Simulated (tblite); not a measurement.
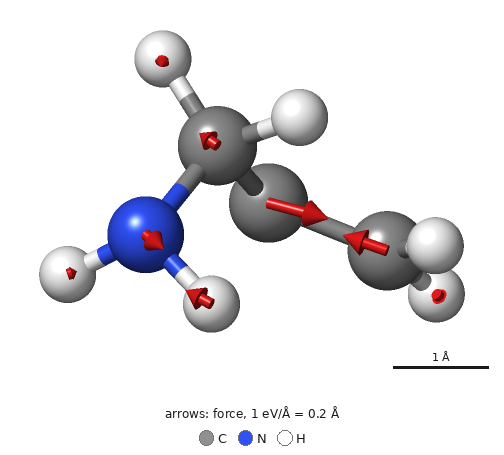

Starting geometry of C3H6N (multiplicity 2) with the computed forces as red arrows. A ball-and-stick model, seen at a tilt.

The calculation used GFN2-xTB geometry optimisation, gas phase in tblite. 

**What follows when this structure is relaxed?**

It isn't relaxed: the largest force vector, on a C atom, is 3.55 eV/Å. The final displacements have little in common with the starting forces (cosine between the two patterns 0.25). The energy falls by 0.596 eV in 89 geometry steps. The largest move after the best rigid fit is that of an H atom, 1.61 Å. Largest moves by element: H 1.61 Å, C 0.81 Å, N 0.13 Å. Near-neighbour distances that change, for instance: C–C 1.351 → 1.295 Å, H–N 1.058 → 1.015 Å, C–C 1.497 → 1.464 Å, C–H 1.055 → 1.081 Å. Among the angles between lasting bonds that change: C–C–C 114.4° → 141.8°, C–N–H 117.0° → 110.2°, C–C–H 118.9° → 125.4°. Groups turn about C–C by about 95°. The run took 0.69 s on 1 thread of Intel(R) Xeon(R) Processor @ 2.50GHz (shared host).
